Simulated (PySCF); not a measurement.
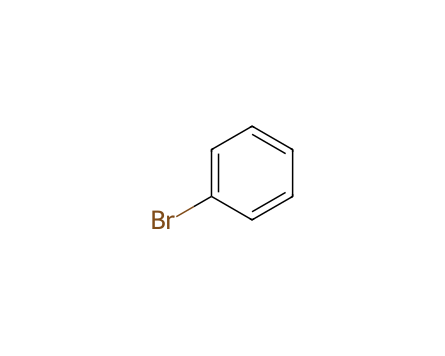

The picture comes from a calculation with PySCF.

2D structure.

Write the SMILES.

Answer. Brc1ccccc1

What is the molecular formula?

Answer. C6H5Br.

An optimisation with PBE0-D3(BJ)/def2-SVP gave a structure of which point group?

Answer. C2v.

Cost: the PBE0-D3(BJ)/def2-SVP geometry optimisation behind this (12 atoms in its input) took 38 s of wall time on one thread (processor not recorded).
